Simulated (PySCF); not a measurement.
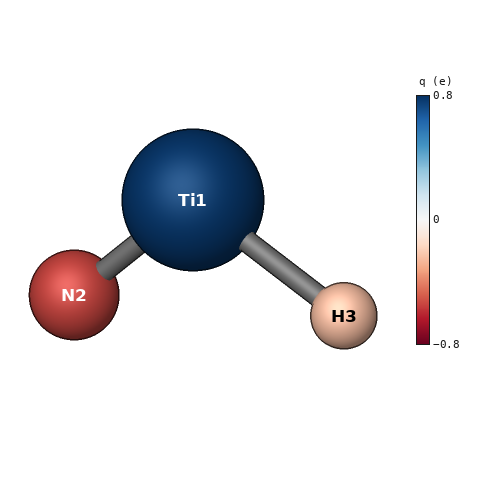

Atoms are coloured by their Mulliken charges. Charge 0, singlet. The geometry was computed by an optimisation with PBE0/def2-TZVP. Properties computed with RKS-based PBE0, Ti def2-TZVP, N def2-TZVP, H def2-TZVP; non-relativistic; density fitting (PySCF 2.14.0).

List the Mulliken charges.

```tsv
atom	value (e)
Ti1	0.77
N2	−0.53
H3	−0.24
```

Mulliken values depend strongly on the basis set and can even reverse the polarity of a bond. The search tried a few shapes and spins; others may lie lower.

Run time: the PySCF run behind this (3 atoms in its input) took 8 s of wall time on 4 threads (processor not recorded).
